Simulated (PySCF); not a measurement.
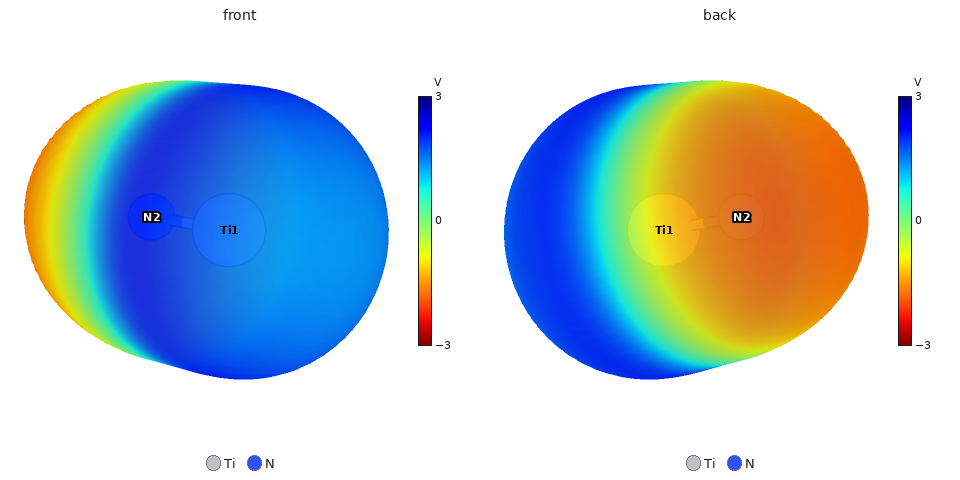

Figure 1: TiN (doublet). The electrostatic potential painted on the density surface at 0.002 e/bohr³, seen from the front and from behind; the colour scale runs from red (negative) to blue (positive).

Level of theory: PySCF 2.14.0, PBE0/def2-TZVP, non-relativistic Hamiltonian with scalar-relativistic core potentials where named, at a bond length of 1.544 Å.

Where is the surface potential most negative and most positive?

Answer. The most negative region (about −1.9 V) lies over N2, the most positive (about +2.0 V) over Ti1. N2 is a likely acceptor of a hydrogen bond.
